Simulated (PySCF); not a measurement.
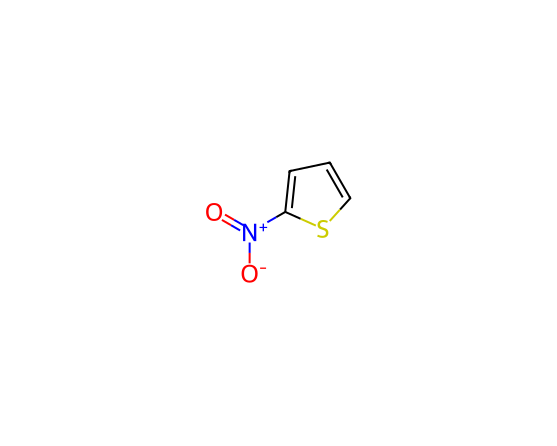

A structural formula.

Give its SMILES.

Answer. O=[N+]([O-])c1cccs1

Give the formula, hydrogens included.

Answer. C4H3NO2S.

An optimisation with PBE0-D3(BJ)/def2-SVP gave a structure of which point group?

Answer. Cs. Other conformers may differ.

More results for the same structure follow; atom numbers are the same in all pictures, views and colours differ. Computed geometry: PBE0-D3(BJ)/def2-SVP optimisation. No frequency run is at hand to confirm it as a minimum.

Geometry

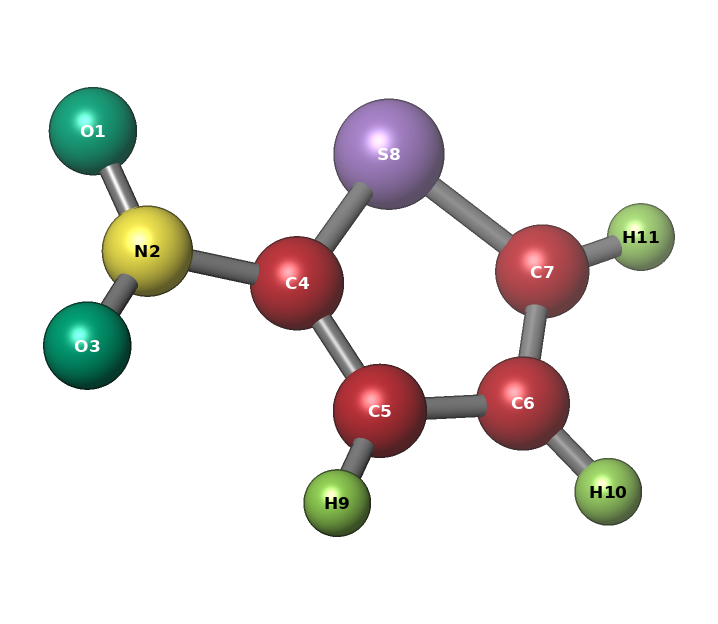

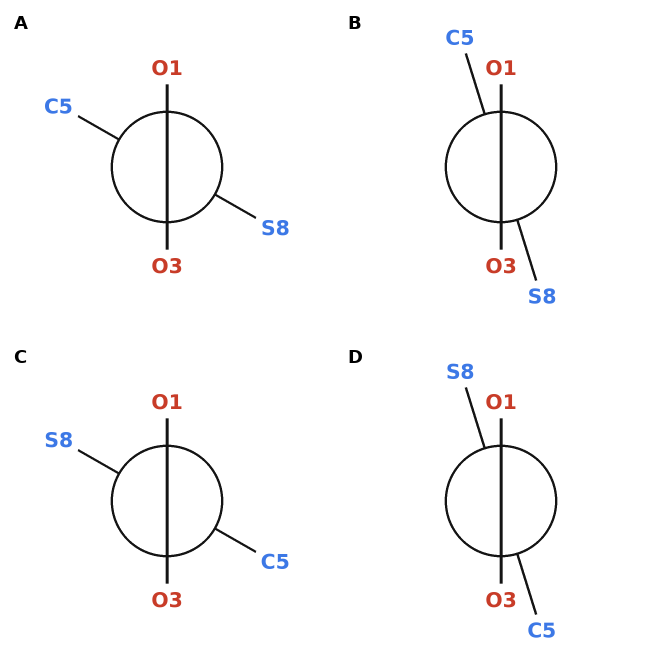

Atoms fade into the background with distance from the viewer. Bonds that would overlap in a projection are set slightly apart. No frequency run is at hand to confirm it as a minimum.

Which Newman projection shows the view along N2–C4, with N2 in front?

Answer. D. The torsion angle O1–N2–C4–S8 is 0°, synperiplanar (eclipsed).

Levels of theory compared

No frequency run is at hand to confirm it as a minimum. Program: PySCF 2.14.0.

Compare HOMO energy (eV), dipole (D) at these levels: B3LYP/pcSseg-1; PBE0/6-311+G(2d,p); PBE0/6-31G; PBE0/6-31G*; PBE0/STO-3G; PBE0/pcSseg-1.

```json
{"level": "B3LYP/pcSseg-1", "HOMO energy (eV)": "−7.69", "dipole (D)": "4.80"}
{"level": "PBE0/6-311+G(2d,p)", "HOMO energy (eV)": "−7.85", "dipole (D)": "4.90"}
{"level": "PBE0/6-31G", "HOMO energy (eV)": "−7.87", "dipole (D)": "5.19"}
{"level": "PBE0/6-31G*", "HOMO energy (eV)": "−7.64", "dipole (D)": "4.74"}
{"level": "PBE0/STO-3G", "HOMO energy (eV)": "−4.47", "dipole (D)": "3.24"}
{"level": "PBE0/pcSseg-1", "HOMO energy (eV)": "−7.94", "dipole (D)": "4.81"}
```

NMR shielding

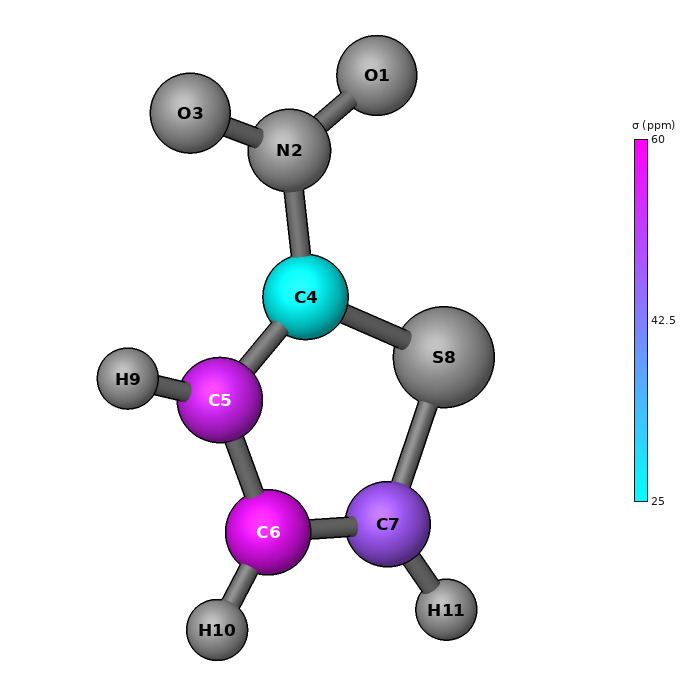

Atoms are coloured by their isotropic NMR shieldings (C only, the others grey). No frequency run is at hand to confirm it as a minimum. Method: GIAO PBE0/6-311+G(2d,p) NMR shielding, non-relativistic, gas phase (PySCF 2.14.0).

Give the isotropic NMR shieldings of the C atoms atom by atom.

| atom | σ (ppm) |
| --- | --- |
| C4 | 25.3 |
| C5 | 54.9 |
| C6 | 57.6 |
| C7 | 47.7 |

Ring current

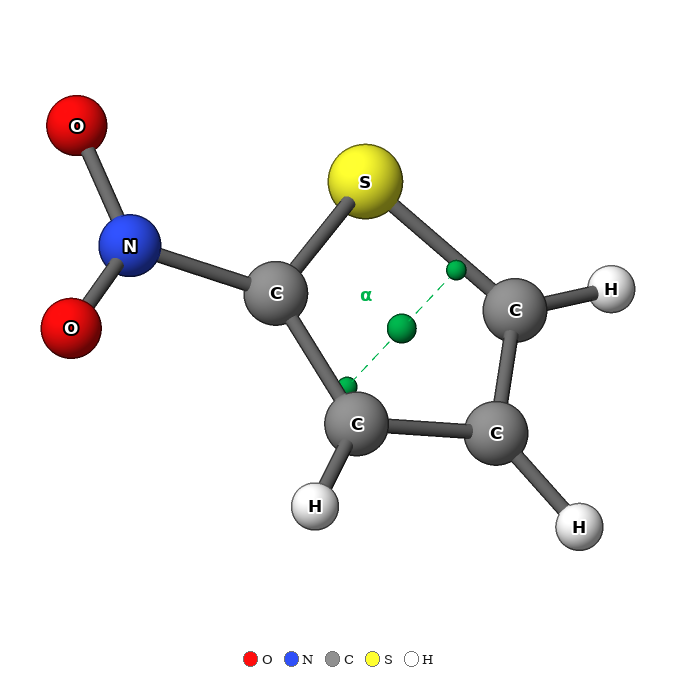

The small points mark where nucleus-independent chemical shifts (NICS) were computed: at the centre of each lettered ring and 1 Å above and below it. No frequency run is at hand to confirm it as a minimum. Level of theory: GIAO PBE0/6-311+G(2d,p) NMR shielding, non-relativistic, gas phase (PySCF 2.14.0).

Give NICS(0), NICS(1) and the out-of-plane component NICS(1)zz for each ring (means of the two sides).

```tsv
ring	members	NICS(0)	NICS(1)	NICS(1)zz
α	C4S	−12.0	−9.2	−24.4
```

Values in ppm.

What do the values say about the ring currents?

Answer. Ring α: diatropic, as in an aromatic ring. NICS is one index among several.

Wall-clock times with 11 atoms in the input: PBE0/STO-3G NMR shielding, 4.1 s; PBE0/6-31G NMR shielding, 8 s; PBE0/6-31G* NMR shielding, 12 s; B3LYP/pcSseg-1 NMR shielding, 14 s; PBE0/pcSseg-1 NMR shielding, 14 s; PBE0/6-311+G(2d,p) NMR shielding, 31 s; PBE0-D3(BJ)/def2-SVP geometry optimisation, 56 s. They ran on one thread of Arm Neoverse V1. The times give a sense of scale, and aren't a controlled comparison. The hosts were shared with other jobs, which can slow a run.
